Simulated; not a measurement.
Phonon calculation of GaAs

The run: phonon calculation of GaAs (F-43m, 2 atoms in the cell). Method and program: DFT PBEsol, scalar-relativistic, plane waves, PAW.

The run did not end well. It belongs to a series of runs on one base structure; here: zone-centre phonons and field response at this volume. Figures and captions count atoms from 1; the log counts them from 0 in places.

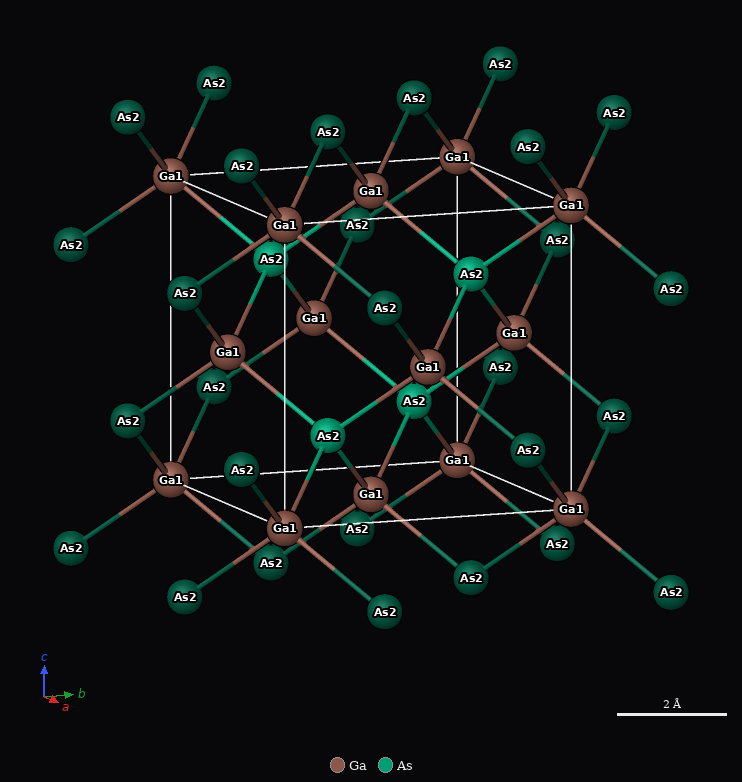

The input geometry (ball-and-stick view of the cell 4 times as large as that of the calculation, set on its symmetry axes, seen slightly off an axis; neighbours outside the cell are drawn fainter; atoms are numbered from 1 in the order of the input). An atom can appear more than once, as a periodic image. Near neighbours in the periodic cell (some may lie outside the picture): Ga has 4 As at 2.46 Å; As has 4 Ga at 2.46 Å.

The input:
```yaml
crystal:
  lattice:
    - [0.0, 2.8453, 2.8453]
    - [2.8453, 0.0, 2.8453]
    - [2.8453, 2.8453, 0.0]
  atoms:
    - { symbol: Ga, position: [0.0, 0.0, 0.0] }
    - { symbol: As, position: [0.25, 0.25, 0.25] }
basis:
  ecutwfc: 420
kpoints:
  mp_grid: { grid: [12, 12, 12] }
hamiltonian:
  xc: pbesol
scf:
  occupations: { method: fixed }
output:
  eigenvalues: true
phonons:
  method: dfpt
  dielectric: true
  rigid_motions: translations
  eigenvectors: true
```

Hardware: 1 thread of Arm Neoverse V2, 128 GiB of memory available, shared host.

Command:
```bash
dft run input.yaml --threads 1 --pin off --max-ram 1228MiB --backend cpu --events-out ev --progress --plain --runs-dir out
```

Log:
```
Engine: dft, aarch64-unknown-linux-gnu
Pseudopotentials: kind: paw
Pseudopotential: Ga, paw, valence charge 13, recommended cutoff 420 eV (normal), Ga.paw
Pseudopotential: As, paw, valence charge 15, recommended cutoff 420 eV (normal), As.paw
Functional definition: PBEsol
  exchange = pbesol_x
  correlation = pbesol_c
Crystal: 2 atoms, lattice volume = 46.070 Å³
Basis set: ecut = 420 eV, 893 PW (Γ), exchange–correlation on 54×54×54 points (8 copies of the dense FFT grid, shifted against one another)
Bands: 18, of which v1, the nominal top of the filled ones, is band 14 counted from 1 (13 counted from 0)
Symmetry: 24 space group operations
k-points: 280 of 1728 (irreducible under 4 space group operations, time reversal used)
Non-local potential: Ga, projectors of the file, l = 0: 2, l = 1: 2, l = 2: 3, l = 3: 1
Non-local potential: As, projectors of the file, l = 0: 2, l = 1: 2, l = 2: 3, l = 3: 1
PAW form: soft (Blöchl's): semilocal exchange-correlation on the pseudo side does not see the compensation charge
PAW frozen core: Ga, regenerated for the run's functional, and the local potential with it (the file was generated under x = pbe(κ = 0.804, μ = 0.2195149727645171), c = pbe(β = 0.06672455060314922))
PAW frozen core: As, regenerated for the run's functional, and the local potential with it (the file was generated under x = pbe(κ = 0.804, μ = 0.2195149727645171), c = pbe(β = 0.06672455060314922))
PAW one-centre angular grid: Ga, 590 points (default); XC on 64 Gauss nodes
PAW one-centre angular grid: As, 590 points (default); XC on 64 Gauss nodes
Initial density: superposition of atomic densities (neutral atoms: chi_scale 0, normalization atom), corrected by the library's trained network
Initial wavefunctions: pseudopotential atomic-orbital guess
Functional: x = pbesol(κ = 0.804, μ = 0.12345679012345678), c = pbesol(β = 0.046)
SCF iter   1: F=—  HF=-8556.860603 eV  |F-HF|=—  |Δ(HF+E_count)|=         —  Δρ=3.39e-3  dr2=8.67e-3  ethr=1.77e-3  ⟨swp⟩=4.8  Hψ=20949  notcnv=0  defer=472
preconditioner: auto → none  [insulator: Δε(μ)=0.285 eV  Ē_g=15.307 eV  n_scr=14 (ndim 8)  ℏωp=23.2 eV  f_vac=0.095  ε∞_Penn≈3.3]
SCF iter   2: F=—  HF=-8556.857253 eV  |F-HF|=—  |Δ(HF+E_count)|=   3.35e-3  Δρ=1.23e-3  dr2=6.78e-4  ethr=3.10e-5  ⟨swp⟩=2.3  Hψ=9570  notcnv=0  defer=544
SCF iter   3: F=—  HF=-8556.857264 eV  |F-HF|=—  |Δ(HF+E_count)|=   1.14e-5  Δρ=4.63e-4  dr2=1.05e-4  ethr=2.42e-6  ⟨swp⟩=2.0  Hψ=8132  notcnv=0  defer=548
SCF iter   4: F=—  HF=-8556.857267 eV  |F-HF|=—  |Δ(HF+E_count)|=   3.44e-6  Δρ=2.17e-4  dr2=1.32e-5  ethr=3.74e-7  ⟨swp⟩=2.0  Hψ=8027  notcnv=0  defer=548
SCF iter   5: F=—  HF=-8556.857274 eV  |F-HF|=—  |Δ(HF+E_count)|=   6.81e-6  Δρ=4.16e-5  dr2=4.51e-7  ethr=4.72e-8  ⟨swp⟩=2.0  Hψ=7560  notcnv=0
SCF iter   6: F=—  HF=-8556.857274 eV  |F-HF|=—  |Δ(HF+E_count)|=   8.57e-8  Δρ=4.21e-6  dr2=6.05e-9  ethr=1.61e-9  ⟨swp⟩=2.0  Hψ=6189  notcnv=0
SCF iter   7: F=—  HF=-8556.857274 eV  |F-HF|=—  |Δ(HF+E_count)|=  1.75e-10  Δρ=1.16e-6  dr2=3.41e-10  ethr=2.16e-11  ⟨swp⟩=2.0  Hψ=8960  notcnv=0
SCF iter   8: F=-8556.857274 eV  HF=-8556.857274 eV  |F-HF|=1.46e-11  |Δ(HF+E_count)|=  6.22e-10  Δρ=2.48e-7  dr2=1.39e-11  ethr=1.00e-12  ⟨swp⟩=7.0  Hψ=27068  notcnv=0
SCF 1 converged in 8 iterations: F = -8556.857274 eV  dr2 = 1.39e-11
  greatest PAW one-centre occupation: 0.999 electrons in one spin orbital (limit 2), on the As atom at site 1 (counted from 0), in its partial waves of l = 2
```

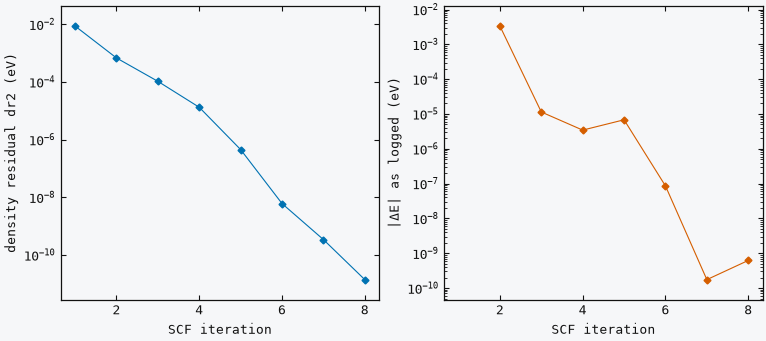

Convergence of the self-consistent field: density residual dr2 and size of the energy change against the SCF iteration. The run ended after 8 iterations.

```
NSCF: frozen V_eff on 1 k-points
DFPT response loops at Γ: preconditioner auto → none (the input reference at scf.mixing.eps_inf says where Resta's filter doesn't serve); β = 0.50; Broyden in place of MSR1
the response loops of the zone centre start from zero, take more passes and end by a threshold: the memory limit or budget leaves too little room for the subspace of the ground state's own states beside the solves, or none could be made (phonons.method)
```

Outcome:

| quantity | value |
| --- | --- |
| outcome | stopped at the time limit |
| space group (tolerance 0.01 Å) | F-43m (216) |
| wall time | 74 s |
| peak memory | 0.92 GiB |

Diagnosis:

The run was cut off by its time limit, so the output is incomplete.
